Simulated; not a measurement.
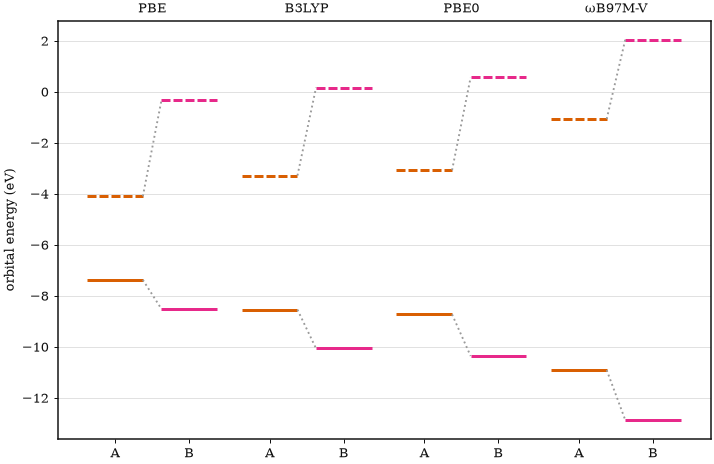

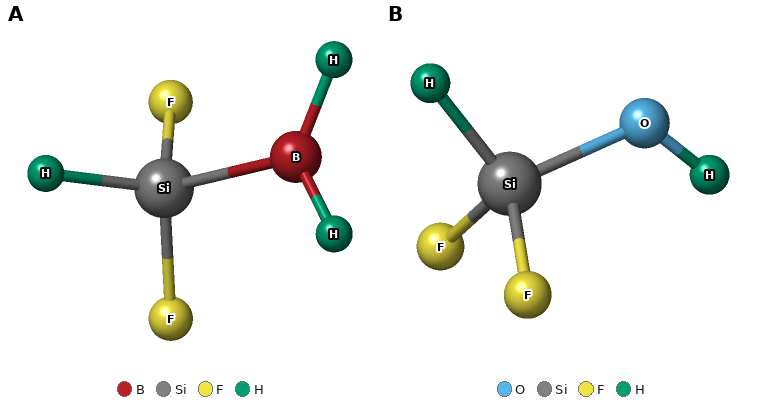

One change: A, BSiH₃F₂ (SMILES B[SiH](F)F), becomes B, SiH₂OF₂ (SMILES O[SiH](F)F). BH₂ on Si is replaced by OH. HOMO (solid) and LUMO (dashed) computed in def2-TZVPP at PBE0-D4/def2-TZVP geometries, both minima by their frequencies, gas phase. Empty levels above zero depend strongly on the basis.

What does the change do to HOMO and LUMO?

Answer. PBE: the HOMO falls by 1.14 eV, the LUMO rises by 3.75 eV, and the separation goes from 3.28 to 8.17 eV. B3LYP: the HOMO falls by 1.52 eV, the LUMO rises by 3.45 eV, and the separation goes from 5.26 to 10.22 eV. PBE0: the HOMO falls by 1.63 eV, the LUMO rises by 3.64 eV, and the separation goes from 5.65 to 10.92 eV. ωB97M-V: the HOMO falls by 1.96 eV, the LUMO rises by 3.11 eV, and the separation goes from 9.84 to 14.91 eV.

Do the functionals agree on the effect?

Answer. They agree on the direction for both levels; the HOMO shift lies between −1.96 and −1.14 eV and the LUMO shift between 3.11 and 3.75 eV, while the separations themselves differ by up to 6.7 eV between functionals.
